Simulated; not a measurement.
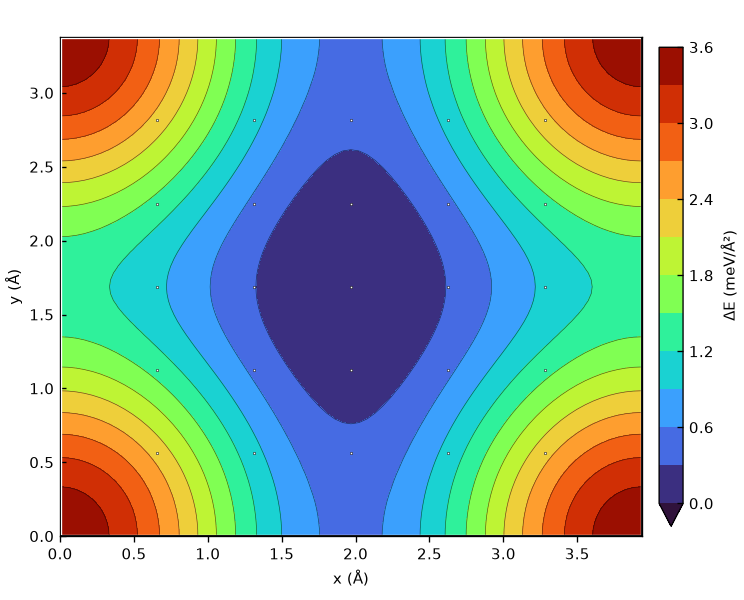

A bilayer of two SnO sheets of the puckered type (8 atoms in the cell). The upper layer of a bilayer is slid over the lower one; relaxed at each slide: nothing; the origin of the map has Sn6 above Sn1; the distance between the facing planes is held at 4.20 Å. Places are given modulo a cell vector. The map is drawn in real space over the plane of the slide. Grid: 6 × 6 points; 16 points were computed and 20 follow by symmetry. Energies: meV/Å², counted from the lowest grid point. At a held distance the lowest stacking need not be the one that binds best once the distance relaxes. Method: DFT PBE+D3(BJ), scalar-relativistic, plane waves, PAW. Settings: cutoff 420 eV, k-mesh 7×8×1, gaussian smearing 0.05 eV, no spin polarisation.

Drawn: filled contours, dots at the grid points, the outline of one cell of the plane. Between grid points the surface is interpolated.

The lowest grid point is at (3/6, 3/6) of the cell vectors. It is the only kind of minimum in the scanned range. The highest grid point, (0/6, 0/6) of the cell vectors, lies 3.52 meV/Å² above the lowest. On the interpolated surface the easiest way out of the lowest well to its copy in the next cell or period passes a barrier of about 0.52 meV/Å². Facing atoms of the upper layer at the lowest point: Sn above Sn of a deeper plane, the O behind them above O; at the highest: Sn above Sn, the O behind them above O.

The scan is repeated with another setting: the distance between the facing planes is held at 4.35 Å; the new grid has 8 × 8 points.

**How does the landscape change?**

The lowest place stays at (4/8, 4/8) of the cell vectors. The span from the lowest to the highest grid point shrinks from 3.52 to 2.33 meV/Å². The easiest pass out of the lowest well goes from about 0.52 to about 0.35 meV/Å² on the interpolated surfaces. Further apart, the short-range repulsion between facing atoms, which depends on the stacking, fades. In the new map: facing atoms of the upper layer at the lowest point: Sn above Sn of a deeper plane, the O behind them above O; at the highest: Sn above Sn, the O behind them above O.

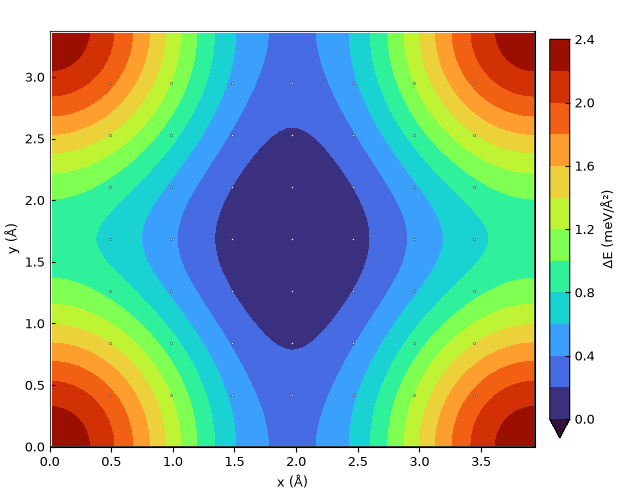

The map after the change, on a colour scale of its own. The picture shows filled contours, dots at the grid points, the outline of one cell of the plane. Between grid points the surface is interpolated.

PAW datasets: the set soft_1.

Of two timed runs behind this (inputs of 8 atoms), the shorter took 8.7 min of wall time and the longer 10 min, on 1 to 2 threads of Arm Neoverse V2. Launch command of the longer: `dft run input.yaml --threads 1 --pin off --max-ram 3072MiB --backend cpu --events-out ev --progress --plain --runs-dir out`. The hosts were shared with other jobs. The program was a development build.
